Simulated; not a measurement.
## Run report: Ni, single-point calculation

- system: Ni (Fm-3m, 2 atoms in the cell)
- method: DFT, LDA, plane waves, norm-conserving potentials, spin-orbit coupling

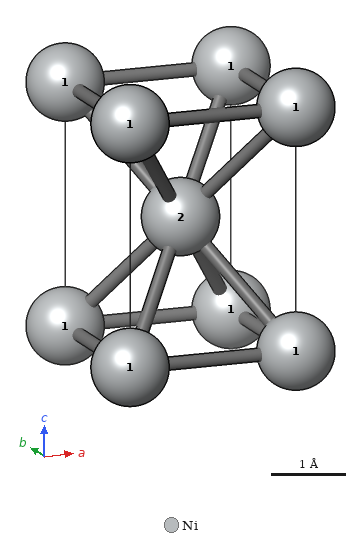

**Figure 1.** The structure (ball-and-stick view of the cell of the calculation, seen slightly off an axis; atoms are numbered from 1 in the order of the input). Near neighbours in the crystal (not all of them lie inside the picture): Ni has 12 Ni at 2.42 Å.

Input file:
```yaml
crystal:
  lattice:
    - [1.7124962518, 1.7124962518, 0.0]
    - [-1.7124962518, 1.7124962518, 0.0]
    - [0.0, 0.0, 3.4249925035]
  atoms:
    - { symbol: Ni, position: [0.0, 0.0, 0.0], spin: 1.0 }
    - { symbol: Ni, position: [0.5, 0.5, 0.5], spin: 1.0 }
magnetization:
  spin_polarized: true
  spin_orbit: true
kpoints:
  mp_grid: { grid: [17, 17, 12] }
scf:
  occupations: { method: fermi_dirac, width: 0.1 }
  max_iter: 50
hamiltonian:
  xc: lda
  pseudopotentials: { kind: nc }
output:
  forces: true
  stress: true
  eigenvalues: true
```

Run as:
```bash
dft run input.yaml --threads 3 --pin off --max-ram 9216MiB --backend cpu --events-out ev --progress --plain --runs-dir out
```

What the program printed:
```
Error: 2 input errors — fix all and re-run
  1. inconsistent input (magnetization.spin_orbit, magnetization.noncollinear): true requires noncollinear: true — spin–orbit coupling acts on 2-spinor wavefunctions; set both flags
  2. inconsistent input (magnetization.spin_orbit, hamiltonian.pseudopotentials.kind): true requires a fully-relativistic hamiltonian.pseudopotentials.kind (nc_fr or paw_fr), or kind: all_electron without datasets and paw, which then solves Dirac's equation on LAPW. paw_fr resolves this project's PAW files (source: dft) by j as it reads them
```

What the run reported:

- outcome: refused by the program
- space group (tolerance 0.01 Å): Fm-3m (225)
- hardware: 3 threads of Arm Neoverse V1, 24 GiB of memory available, shared host

Diagnosis:

A setting was made wrong on purpose: spin-orbit coupling on scalar files (`magnetization` and `hamiltonian.pseudopotentials`). The program refused the input: “2 input errors — fix all and re-run 1. inconsistent input (magnetization.spin_orbit, magnetization.noncollinear): true requires noncollinear: true — spin–orbit coupling acts on 2-spinor wavefunctions; set both flags 2 …”

Timing: the run behind this (2 atoms in its input) lasted 0.02 s of wall time on 3 threads of Arm Neoverse V1. The machine was shared with other jobs. The program was a development build.
